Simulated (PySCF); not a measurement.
# CH3···I-···H3P+: magnetic exchange

Aim: compute the magnetic exchange of CH3···I-···H3P+.

Programs: PySCF 2.14.0, with routines of our own; each step states its level. All values are computed. Atoms count from 0.

### Step 1. The system as given

9 atoms, charge 0, high-spin multiplicity 3; geometry from: GFN2-xTB fragments, placed rigidly.

The system (radical pair across a spacer): CH3···I-···H3P+. The radical centres are 5.30 Å apart, edge to face; the spin sites are atoms 0, 1, 2, 3 (1 unpaired) and atoms 4, 5, 6, 7 (1 unpaired).

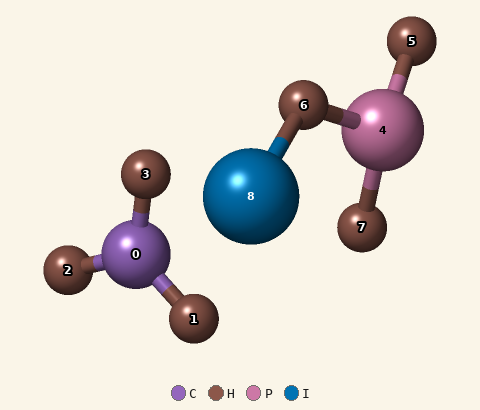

The starting geometry (carbon purple, hydrogen brown, phosphorus pink, iodine blue).

### Step 2. Magnetic exchange: CASSCF and SC-NEVPT2/def2-SVP (2,2)

The job: settings as JSON, then the geometry in Å.

```
{"job": {"kind": "cas", "basis": "def2-SVP", "active": "magnetic", "zfs": true}, "charge": 0, "high_spin_multiplicity": 3, "spin_sites": [[[0, 1, 2, 3], 1], [[4, 5, 6, 7], 1]]}
C     -0.000100    -0.115000    -2.630900
H      0.651900    -0.960200    -2.631100
H      0.405900     0.872100    -2.631100
H     -1.058100    -0.257000    -2.631100
P     -0.000100    -0.115000     2.670600
H     -0.729600     0.230000     3.799000
H     -0.611700     0.230000     1.474200
H      1.341800     0.230000     2.738700
I     -0.000100    -0.115000    -0.158400
```

Level: CASSCF and SC-NEVPT2/def2-SVP spin states, gas phase.

Started as:

```console
OMP_NUM_THREADS=1 python exch_run.py task.json out
```

The driver reads the jobs from task.json and runs them one after another.

Standard output:

```text
start orbitals: natural orbitals of the high-spin HF determinant (not converged)
active space: 2 electrons in 2 orbitals, 25 closed; orbitals optimised for multiplicities 3 1
macro   0  E = -678.3496791421  dE =  0.000e+00  |g| = 1.155e-01
macro   1  E = -678.3565276047  dE = -6.848e-03  |g| = 8.972e-02
macro   2  E = -678.3686204954  dE = -1.209e-02  |g| = 3.211e-01
macro   3  E = -678.3810792292  dE = -1.246e-02  |g| = 1.715e-01
macro   4  E = -678.3966859439  dE = -1.561e-02  |g| = 1.247e-01
macro   5  E = -678.4090027521  dE = -1.232e-02  |g| = 1.832e-01
macro   6  E = -678.4148781089  dE = -5.875e-03  |g| = 5.503e-02
macro   7  E = -678.4154562410  dE = -5.781e-04  |g| = 1.619e-02
macro   8  E = -678.4155451674  dE = -8.893e-05  |g| = 6.866e-03
macro   9  E = -678.4155828473  dE = -3.768e-05  |g| = 4.592e-03
macro  10  E = -678.4155984040  dE = -1.556e-05  |g| = 3.571e-03
macro  11  E = -678.4156066265  dE = -8.222e-06  |g| = 2.024e-03
macro  12  E = -678.4156090045  dE = -2.378e-06  |g| = 1.090e-03
macro  13  E = -678.4156096982  dE = -6.937e-07  |g| = 5.571e-04
macro  14  E = -678.4156098588  dE = -1.607e-07  |g| = 2.697e-04
macro  15  E = -678.4156099048  dE = -4.593e-08  |g| = 1.386e-04
CASSCF converged, mean energy = -678.4156099048
2S+1 = 3  root 0  E(CAS) = -678.35982871  E(NEVPT2) = -678.75827190  occupations 1.000 1.000
2S+1 = 1  root 0  E(CAS) = -678.47139110  E(NEVPT2) = -678.87627334  occupations 1.866 0.134
2S+1 = 1  root 1  E(CAS) = -678.13483429  E(NEVPT2) = -678.66031495  occupations 1.457 0.543
2S+1 = 1  root 2  E(CAS) = -677.98896641  E(NEVPT2) = -678.56053711  occupations 1.921 0.079
D(spin-spin) = -0.2136 cm-1, E/D = 0.006
```

Run time: 13 s. Hardware: 1 thread of Arm Neoverse N1, shared host; peak memory 0.24 GiB.

J and the spin gap of this run are not to be taken as properties: the high-spin state holds 0.97 and 0.18 unpaired electrons on sites meant for 1 and 1.

Mulliken spin populations of the high-spin state:

```
atom  value (e)
  C0       0.94
  H1       0.01
  H2       0.01
  H3       0.01
  P4       0.14
  H5       0.03
  H6       0.01
  H7       0.00
  I8       0.85
```

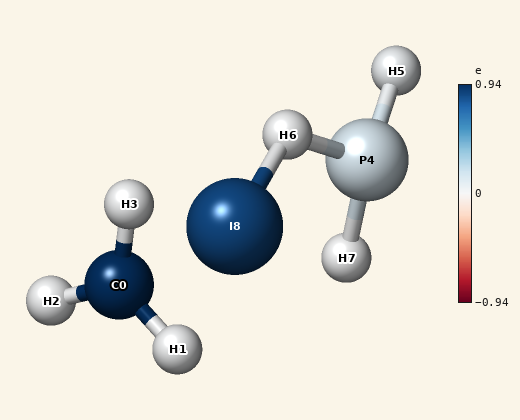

Mulliken spin populations of the high-spin state, as colours on the atoms.

Orbitals, density, ELF and potential are computed afterwards from the orbital file.

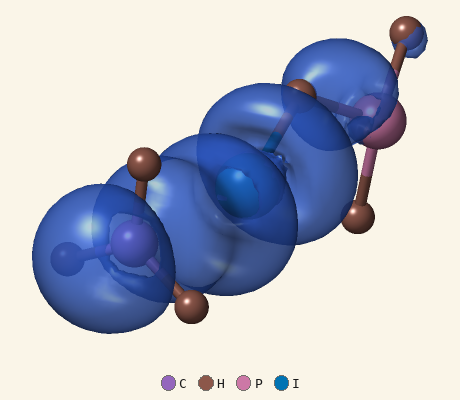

Spin density at ±0.04 e/Å³ (alpha excess blue, beta excess red).

### Step 3. Magnetic exchange: HF/def2-SVP

The job, as its differences from that of step 2:

```diff
@@ -1,2 +1,2 @@
-{"job": {"kind": "cas", "basis": "def2-SVP", "active": "magnetic", "zfs": true}, "charge": 0, "high_spin_multiplicity": 3, "spin_sites": [[[0, 1, 2, 3], 1], [[4, 5, 6, 7], 1]]}
+{"job": {"kind": "bs", "xc": "HF", "basis": "def2-SVP", "rks": true}, "charge": 0, "high_spin_multiplicity": 3, "spin_sites": [[[0, 1, 2, 3], 1], [[4, 5, 6, 7], 1]]}
 C     -0.000100    -0.115000    -2.630900
```

With the program's defaults for keys left out, this is: HF/def2-SVP high-spin, broken-symmetry and restricted single points, gas phase.

Standard output:

```text
high-spin state, multiplicity 3
final grid: 69416 points
cycle   1  E = -676.9069900321  dE = -3.046e+01  |g| = 1.747e+00  |ddm| = 5.703e+00
cycle   2  E = -675.6022166975  dE =  1.305e+00  |g| = 1.788e+00  |ddm| = 8.589e+00
cycle   3  E = -678.1555724523  dE = -2.553e+00  |g| = 4.651e-01  |ddm| = 7.711e+00
cycle   4  E = -678.3427085510  dE = -1.871e-01  |g| = 1.081e-01  |ddm| = 1.077e+00
cycle   5  E = -678.3547450023  dE = -1.204e-02  |g| = 3.891e-02  |ddm| = 3.188e-01
cycle   6  E = -678.3568325517  dE = -2.088e-03  |g| = 1.698e-02  |ddm| = 1.375e-01
cycle   7  E = -678.3575678966  dE = -7.353e-04  |g| = 8.155e-03  |ddm| = 1.035e-01
cycle   8  E = -678.3578714409  dE = -3.035e-04  |g| = 4.607e-03  |ddm| = 7.976e-02
cycle   9  E = -678.3580279480  dE = -1.565e-04  |g| = 3.198e-03  |ddm| = 5.539e-02
cycle  10  E = -678.3581227337  dE = -9.479e-05  |g| = 2.581e-03  |ddm| = 3.397e-02
[... 15 cycles left out ...]
cycle  26  E = -678.3584571119  dE = -6.031e-06  |g| = 7.391e-04  |ddm| = 1.999e-02
cycle  27  E = -678.3584474656  dE =  9.646e-06  |g| = 6.377e-04  |ddm| = 3.322e-02
cycle  28  E = -678.3584430605  dE =  4.405e-06  |g| = 6.378e-04  |ddm| = 1.728e-02
cycle  29  E = -678.3584403757  dE =  2.685e-06  |g| = 6.519e-04  |ddm| = 1.086e-02
cycle  30  E = -678.3584448634  dE = -4.488e-06  |g| = 6.781e-04  |ddm| = 1.838e-02
cycle  31  E = -678.3584401879  dE =  4.675e-06  |g| = 6.554e-04  |ddm| = 1.916e-02
cycle  32  E = -678.3584388745  dE =  1.313e-06  |g| = 6.573e-04  |ddm| = 5.284e-03
cycle  33  E = -678.3584386858  dE =  1.887e-07  |g| = 7.010e-04  |ddm| = 1.128e-03
cycle  34  E = -678.3584407635  dE = -2.078e-06  |g| = 6.861e-04  |ddm| = 8.479e-03
cycle  35  E = -678.3584923342  dE = -5.157e-05  |g| = 1.270e-03  |ddm| = 1.349e-01
SCF not converged, last energy = -678.3584923342
restart with level shift 0.3
final grid: 69416 points
cycle   1  E = -678.3584944493  dE = -2.115e-06  |g| = 7.339e-04  |ddm| = 2.702e-03
cycle   2  E = -678.3584957803  dE = -1.331e-06  |g| = 6.578e-04  |ddm| = 1.780e-03
cycle   3  E = -678.3584972558  dE = -1.476e-06  |g| = 6.318e-04  |ddm| = 2.033e-03
cycle   4  E = -678.3584990447  dE = -1.789e-06  |g| = 6.288e-04  |ddm| = 2.444e-03
cycle   5  E = -678.3584990120  dE =  3.270e-08  |g| = 6.785e-04  |ddm| = 4.476e-04
cycle   6  E = -678.3584978032  dE =  1.209e-06  |g| = 7.505e-04  |ddm| = 1.647e-03
cycle   7  E = -678.3584965623  dE =  1.241e-06  |g| = 7.595e-04  |ddm| = 1.774e-03
cycle   8  E = -678.3584905464  dE =  6.016e-06  |g| = 1.057e-03  |ddm| = 8.312e-03
cycle   9  E = -678.3584828319  dE =  7.714e-06  |g| = 1.312e-03  |ddm| = 1.166e-02
cycle  10  E = -678.3584769100  dE =  5.922e-06  |g| = 1.285e-03  |ddm| = 1.080e-02
...
cycle  60  E = -678.3584412566  dE =  3.936e-08  |g| = 2.389e-04  |ddm| = 1.470e-04
cycle  61  E = -678.3584412645  dE = -7.943e-09  |g| = 2.332e-04  |ddm| = 4.374e-05
cycle  62  E = -678.3584414776  dE = -2.131e-07  |g| = 2.138e-04  |ddm| = 8.568e-04
cycle  63  E = -678.3584416896  dE = -2.120e-07  |g| = 2.109e-04  |ddm| = 8.759e-04
cycle  64  E = -678.3584415980  dE =  9.162e-08  |g| = 2.347e-04  |ddm| = 3.830e-04
cycle  65  E = -678.3584416566  dE = -5.856e-08  |g| = 2.262e-04  |ddm| = 2.341e-04
cycle  66  E = -678.3584416169  dE =  3.969e-08  |g| = 2.352e-04  |ddm| = 1.738e-04
cycle  67  E = -678.3584413822  dE =  2.347e-07  |g| = 2.654e-04  |ddm| = 9.298e-04
cycle  68  E = -678.3584414691  dE = -8.693e-08  |g| = 2.305e-04  |ddm| = 3.224e-04
cycle  69  E = -678.3584407348  dE =  7.343e-07  |g| = 3.519e-04  |ddm| = 2.754e-03
cycle  70  E = -678.3584412060  dE = -4.712e-07  |g| = 2.132e-04  |ddm| = 1.707e-03
SCF not converged, last energy = -678.3584412060

broken-symmetry state, M_S = 0, start: spins of the second site flipped
final grid: 69416 points
cycle   1  E = -678.3585726102  dE = -1.516e-02  |g| = 4.265e-02  |ddm| = 2.789e-01
cycle   2  E = -678.3661206271  dE = -7.548e-03  |g| = 3.711e-02  |ddm| = 2.337e-01
cycle   3  E = -678.3741094037  dE = -7.989e-03  |g| = 4.330e-02  |ddm| = 2.252e-01
cycle   4  E = -678.3593675132  dE =  1.474e-02  |g| = 3.282e-02  |ddm| = 4.676e-01
cycle   5  E = -678.3544104671  dE =  4.957e-03  |g| = 2.989e-02  |ddm| = 2.797e-01
cycle   6  E = -678.3529166876  dE =  1.494e-03  |g| = 2.657e-02  |ddm| = 1.897e-01
cycle   7  E = -678.3535300715  dE = -6.134e-04  |g| = 1.438e-02  |ddm| = 2.588e-01
cycle   8  E = -678.3538158512  dE = -2.858e-04  |g| = 1.470e-02  |ddm| = 1.416e-01
cycle   9  E = -678.3535975190  dE =  2.183e-04  |g| = 8.375e-03  |ddm| = 1.391e-01
cycle  10  E = -678.3536485574  dE = -5.104e-05  |g| = 5.439e-03  |ddm| = 5.279e-02
cycle  11  E = -678.3536790566  dE = -3.050e-05  |g| = 1.033e-03  |ddm| = 3.433e-02
cycle  12  E = -678.3536818430  dE = -2.786e-06  |g| = 4.338e-04  |ddm| = 1.072e-02
cycle  13  E = -678.3536823279  dE = -4.849e-07  |g| = 2.339e-04  |ddm| = 2.740e-03
cycle  14  E = -678.3536825038  dE = -1.760e-07  |g| = 8.887e-05  |ddm| = 2.140e-03
cycle  15  E = -678.3536825171  dE = -1.325e-08  |g| = 4.054e-05  |ddm| = 7.367e-04
cycle  16  E = -678.3536825184  dE = -1.285e-09  |g| = 1.826e-05  |ddm| = 4.428e-04
converged SCF energy = -678.3536825184

<S^2> high spin = 2.0453, broken symmetry = 1.0290
E(HS) - E(BS) = -1044.41 cm-1
J_noodleman = 1044.41 cm-1
J_unprojected = 522.21 cm-1
J_yamaguchi = 1027.61 cm-1

restricted closed-shell singlet
final grid: 69416 points
cycle   1  E = -678.3777605673  dE = -9.275e-02  |g| = 4.625e-01  |ddm| = 1.778e+00
cycle   2  E = -678.4157812363  dE = -3.802e-02  |g| = 2.966e-01  |ddm| = 9.101e-01
cycle   3  E = -678.4456398742  dE = -2.986e-02  |g| = 3.406e-02  |ddm| = 4.116e-01
cycle   4  E = -678.4465296930  dE = -8.898e-04  |g| = 1.272e-02  |ddm| = 1.084e-01
cycle   5  E = -678.4466641603  dE = -1.345e-04  |g| = 4.394e-03  |ddm| = 4.006e-02
cycle   6  E = -678.4466814634  dE = -1.730e-05  |g| = 1.177e-03  |ddm| = 1.599e-02
cycle   7  E = -678.4466830383  dE = -1.575e-06  |g| = 3.794e-04  |ddm| = 4.921e-03
cycle   8  E = -678.4466832020  dE = -1.638e-07  |g| = 7.100e-05  |ddm| = 2.065e-03
cycle   9  E = -678.4466832065  dE = -4.525e-09  |g| = 2.144e-05  |ddm| = 2.841e-04
converged SCF energy = -678.4466832065
```

Run time: 3.3 s. Hardware: 1 thread of Arm Neoverse N1, shared host; peak memory 0.24 GiB.

Diagnosis: the SCF of the high-spin state did not converge, so J is no result here.

### Step 4. Magnetic exchange: B3LYP/def2-SVP

The job, as its differences from that of step 3:

```diff
@@ -1,2 +1,2 @@
-{"job": {"kind": "bs", "xc": "HF", "basis": "def2-SVP", "rks": true}, "charge": 0, "high_spin_multiplicity": 3, "spin_sites": [[[0, 1, 2, 3], 1], [[4, 5, 6, 7], 1]]}
+{"job": {"kind": "bs", "xc": "B3LYP", "grid": 1, "basis": "def2-SVP", "rks": true}, "charge": 0, "high_spin_multiplicity": 3, "spin_sites": [[[0, 1, 2, 3], 1], [[4, 5, 6, 7], 1]]}
 C     -0.000100    -0.115000    -2.630900
```

With the program's defaults for keys left out, this is: B3LYP/def2-SVP high-spin, broken-symmetry and restricted single points, gas phase.

Standard output:

```text
high-spin state, multiplicity 3
final grid: 34456 points
cycle   1  E = -678.1271249519  dE = -2.871e+01  |g| = 2.335e+00  |ddm| = 6.384e+00
cycle   2  E = -670.0676045448  dE =  8.060e+00  |g| = 3.361e+00  |ddm| = 1.060e+01
cycle   3  E = -678.1395667580  dE = -8.072e+00  |g| = 1.294e+00  |ddm| = 1.447e+01
cycle   4  E = -674.4996111481  dE =  3.640e+00  |g| = 2.337e+00  |ddm| = 1.262e+01
cycle   5  E = -680.3779563994  dE = -5.878e+00  |g| = 3.892e-01  |ddm| = 5.709e+00
cycle   6  E = -680.4716726507  dE = -9.372e-02  |g| = 2.421e-01  |ddm| = 1.004e+00
cycle   7  E = -680.5095806755  dE = -3.791e-02  |g| = 4.081e-02  |ddm| = 5.327e-01
cycle   8  E = -680.5112081668  dE = -1.627e-03  |g| = 3.146e-02  |ddm| = 1.988e-01
cycle   9  E = -680.5119671354  dE = -7.590e-04  |g| = 1.473e-02  |ddm| = 5.915e-02
cycle  10  E = -680.5121875830  dE = -2.204e-04  |g| = 5.037e-03  |ddm| = 5.371e-02
cycle  11  E = -680.5122236354  dE = -3.605e-05  |g| = 1.659e-03  |ddm| = 2.971e-02
cycle  12  E = -680.5122280974  dE = -4.462e-06  |g| = 5.640e-04  |ddm| = 6.007e-03
cycle  13  E = -680.5122299974  dE = -1.900e-06  |g| = 3.293e-04  |ddm| = 5.715e-03
cycle  14  E = -680.5122307234  dE = -7.260e-07  |g| = 2.320e-04  |ddm| = 3.644e-03
cycle  15  E = -680.5122312199  dE = -4.964e-07  |g| = 1.797e-04  |ddm| = 4.294e-03
cycle  16  E = -680.5122313879  dE = -1.680e-07  |g| = 7.444e-05  |ddm| = 2.860e-03
cycle  17  E = -680.5122314253  dE = -3.747e-08  |g| = 3.119e-05  |ddm| = 1.433e-03
cycle  18  E = -680.5122314321  dE = -6.740e-09  |g| = 1.649e-05  |ddm| = 5.883e-04
converged SCF energy = -680.5122314321

broken-symmetry state, M_S = 0, start: spins of the second site flipped
final grid: 34456 points
cycle   1  E = -680.5679286943  dE = -6.133e-02  |g| = 2.004e-01  |ddm| = 1.619e+00
cycle   2  E = -680.4640623266  dE =  1.039e-01  |g| = 4.536e-01  |ddm| = 1.014e+00
cycle   3  E = -680.6060888079  dE = -1.420e-01  |g| = 3.780e-02  |ddm| = 6.249e-01
cycle   4  E = -680.6075448114  dE = -1.456e-03  |g| = 1.973e-02  |ddm| = 1.112e-01
cycle   5  E = -680.6081703852  dE = -6.256e-04  |g| = 7.863e-03  |ddm| = 6.460e-02
cycle   6  E = -680.6084508432  dE = -2.805e-04  |g| = 4.706e-03  |ddm| = 5.262e-02
cycle   7  E = -680.6085763859  dE = -1.255e-04  |g| = 2.225e-03  |ddm| = 4.652e-02
cycle   8  E = -680.6085949119  dE = -1.853e-05  |g| = 9.014e-04  |ddm| = 1.597e-02
cycle   9  E = -680.6085981227  dE = -3.211e-06  |g| = 3.637e-04  |ddm| = 6.628e-03
cycle  10  E = -680.6085986505  dE = -5.278e-07  |g| = 1.333e-04  |ddm| = 2.940e-03
cycle  11  E = -680.6085987065  dE = -5.597e-08  |g| = 5.771e-05  |ddm| = 1.072e-03
cycle  12  E = -680.6085987094  dE = -2.909e-09  |g| = 3.646e-05  |ddm| = 2.368e-04
converged SCF energy = -680.6085987094

<S^2> high spin = 2.0102, broken symmetry = 0.0000
E(HS) - E(BS) = 21150.17 cm-1
J_noodleman = -21150.17 cm-1
J_unprojected = -10575.09 cm-1
J_yamaguchi = -10521.20 cm-1

restricted closed-shell singlet
final grid: 34456 points
cycle   1  E = -680.2197229554  dE =  3.056e-01  |g| = 1.044e+00  |ddm| = 2.100e+00
cycle   2  E = -679.3055600993  dE =  9.142e-01  |g| = 1.814e+00  |ddm| = 3.942e+00
cycle   3  E = -680.5973510619  dE = -1.292e+00  |g| = 1.879e-01  |ddm| = 3.068e+00
cycle   4  E = -680.6059935779  dE = -8.643e-03  |g| = 8.533e-02  |ddm| = 2.753e-01
cycle   5  E = -680.6084811762  dE = -2.488e-03  |g| = 1.753e-02  |ddm| = 1.552e-01
cycle   6  E = -680.6085871526  dE = -1.060e-04  |g| = 5.769e-03  |ddm| = 3.631e-02
cycle   7  E = -680.6085979186  dE = -1.077e-05  |g| = 1.361e-03  |ddm| = 1.025e-02
cycle   8  E = -680.6085986833  dE = -7.647e-07  |g| = 2.185e-04  |ddm| = 2.722e-03
cycle   9  E = -680.6085987090  dE = -2.576e-08  |g| = 5.421e-05  |ddm| = 6.662e-04
cycle  10  E = -680.6085987107  dE = -1.651e-09  |g| = 1.220e-05  |ddm| = 1.759e-04
converged SCF energy = -680.6085987107
```

Run time: 15 s. Hardware: 1 thread of Arm Neoverse N1, shared host; peak memory 0.33 GiB.

The broken-symmetry state collapsed to a closed shell, so its J has no meaning.

Key values:

| quantity | value |
| --- | --- |
| closed shell less high spin | -60.5 kcal/mol |

### Step 5. Magnetic exchange: CASSCF and SC-NEVPT2/def2-SVP (4,4)

The job, as its differences from that of step 4:

```diff
@@ -1,2 +1,2 @@
-{"job": {"kind": "bs", "xc": "B3LYP", "grid": 1, "basis": "def2-SVP", "rks": true}, "charge": 0, "high_spin_multiplicity": 3, "spin_sites": [[[0, 1, 2, 3], 1], [[4, 5, 6, 7], 1]]}
+{"job": {"kind": "cas", "basis": "def2-SVP", "active": "natural", "max": 6, "thr": 0.008, "zfs": false}, "charge": 0, "high_spin_multiplicity": 3, "spin_sites": [[[0, 1, 2, 3], 1], [[4, 5, 6, 7], 1]]}
 C     -0.000100    -0.115000    -2.630900
```

Level: CASSCF and SC-NEVPT2/def2-SVP spin states, gas phase.

Standard output:

```text
start orbitals: natural orbitals of the high-spin HF determinant (not converged)
active space: 4 electrons in 4 orbitals, 24 closed; orbitals optimised for multiplicities 3 1
macro   0  E = -678.3852707832  dE =  0.000e+00  |g| = 3.064e-01
macro   1  E = -678.4080079515  dE = -2.274e-02  |g| = 1.168e-01
macro   2  E = -678.4036863904  step rejected
macro   3  E = -678.4140557925  dE = -6.048e-03  |g| = 1.250e-01
macro   4  E = -678.3614792334  step rejected
macro   5  E = -678.4156319662  dE = -1.576e-03  |g| = 9.958e-02
macro   6  E = -678.4186409606  dE = -3.009e-03  |g| = 5.780e-02
macro   7  E = -678.4195024402  dE = -8.615e-04  |g| = 4.415e-02
macro   8  E = -678.4199513393  dE = -4.489e-04  |g| = 1.000e-01
macro   9  E = -678.4205392052  dE = -5.879e-04  |g| = 8.659e-02
macro  10  E = -678.4214985494  dE = -9.593e-04  |g| = 5.206e-02
macro  11  E = -678.4216686280  dE = -1.701e-04  |g| = 9.477e-02
macro  12  E = -678.4224402348  dE = -7.716e-04  |g| = 8.898e-02
macro  13  E = -678.4222028873  step rejected
macro  14  E = -678.4226756783  dE = -2.354e-04  |g| = 3.502e-02
macro  15  E = -678.4227687676  dE = -9.309e-05  |g| = 9.098e-02
macro  16  E = -678.4229900922  dE = -2.213e-04  |g| = 1.145e-01
macro  17  E = -678.4230280885  dE = -3.800e-05  |g| = 8.606e-02
macro  18  E = -678.4234435637  dE = -4.155e-04  |g| = 7.634e-03
macro  19  E = -678.4235478155  dE = -1.043e-04  |g| = 1.282e-02
macro  20  E = -678.4236075797  dE = -5.976e-05  |g| = 9.928e-03
macro  21  E = -678.4236678841  dE = -6.030e-05  |g| = 4.255e-03
macro  22  E = -678.4237572750  dE = -8.939e-05  |g| = 1.034e-02
macro  23  E = -678.4238400612  dE = -8.279e-05  |g| = 1.568e-02
macro  24  E = -678.4239153717  dE = -7.531e-05  |g| = 1.171e-02
macro  25  E = -678.4239840400  dE = -6.867e-05  |g| = 3.322e-03
macro  26  E = -678.4240228432  dE = -3.880e-05  |g| = 6.342e-03
macro  27  E = -678.4240805037  dE = -5.766e-05  |g| = 9.878e-03
macro  28  E = -678.4241071620  dE = -2.666e-05  |g| = 5.760e-03
macro  29  E = -678.4241211056  dE = -1.394e-05  |g| = 1.736e-03
macro  30  E = -678.4241272707  dE = -6.165e-06  |g| = 2.996e-03
macro  31  E = -678.4241316657  dE = -4.395e-06  |g| = 2.419e-03
macro  32  E = -678.4241330907  dE = -1.425e-06  |g| = 5.735e-04
macro  33  E = -678.4241342527  dE = -1.162e-06  |g| = 9.469e-04
macro  34  E = -678.4241345881  dE = -3.354e-07  |g| = 6.428e-04
macro  35  E = -678.4241349184  dE = -3.303e-07  |g| = 2.329e-04
macro  36  E = -678.4241350540  dE = -1.356e-07  |g| = 2.950e-04
macro  37  E = -678.4241351419  dE = -8.783e-08  |g| = 2.244e-04
CASSCF converged, mean energy = -678.4241351419
2S+1 = 3  root 0  E(CAS) = -678.36832266  E(NEVPT2) = -678.75755944  occupations 1.983 1.001 1.000 0.017
2S+1 = 1  root 0  E(CAS) = -678.47994763  E(NEVPT2) = -678.87516842  occupations 1.983 1.867 0.134 0.017
```

Wall time 3.2 s (1 thread of Arm Neoverse N1, shared host); peak memory 0.33 GiB.

J and the spin gap of this run are not to be taken as properties: the high-spin state holds 0.97 and 0.19 unpaired electrons on sites meant for 1 and 1.

[end of part 1 of 2]
